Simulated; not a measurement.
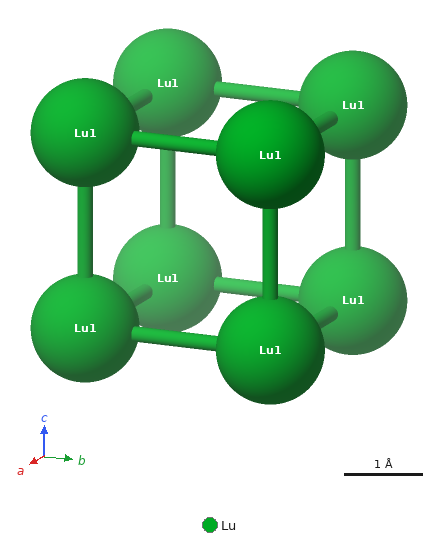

The input geometry (ball-and-stick view of the cell of the calculation, seen slightly off an axis; atoms are numbered from 1 in the order of the input). An atom can appear more than once, as a periodic image.

## Single-point calculation, with input and output: Lu

The run: single-point calculation of Lu (Pm-3m, 1 atom in the cell). Method and program: DFT, PBE, all-electron LAPW.

Input file
```yaml
crystal:
  lattice:
    - [2.6276306319, 0.0, 0.0]
    - [0.0, 2.6276306319, 0.0]
    - [0.0, 0.0, 2.6276306319]
  atoms:
    - { symbol: Lu, position: [0.0, 0.0, 0.0] }
kpoints:
  mp_grid: { grid: [12, 12, 12] }
scf:
  max_iter: 100
hamiltonian:
  xc: pbe
  pseudopotentials: { kind: all_electron, lapw: { basis_error: 0.001 } }
output:
  forces: true
  stress: true
  eigenvalues: true
  populations: true
```

Run as:
```bash
dft run input.yaml --threads 1 --pin off --max-ram 2048MiB --backend cpu --events-out ev --progress --plain --runs-dir out
```

Log
```
Error: YAML parse error: `scf.occupations.method` is required: fixed only where the cell keeps a band gap throughout the run, explicit beside scf.occupations.values (under evaluate: without them), else a smearing such as fermi_dirac (scf.occupations.width is optional; its entry in the input reference gives the default)
```

What the run reported

| quantity | value |
| --- | --- |
| outcome | refused by the program |
| space group (tolerance 0.01 Å) | Pm-3m (221) |
| hardware | 1 thread of Arm Neoverse V1, 112 GiB of memory available, shared host |

What went wrong

The input was spoiled on purpose: no occupation method (`scf.occupations`). The program refused the input: “YAML parse error: `scf.occupations.method` is required: fixed only where the cell keeps a band gap throughout the run, explicit beside scf.occupations.values (under evaluate: without them), else a smearing such as fermi_dirac (scf.occupations.width is optional; its entry in the input reference gives the default)”

The run behind this lasted 0.02 s of wall time on one thread of Arm Neoverse V1. The machine was shared, and the program was a development build.
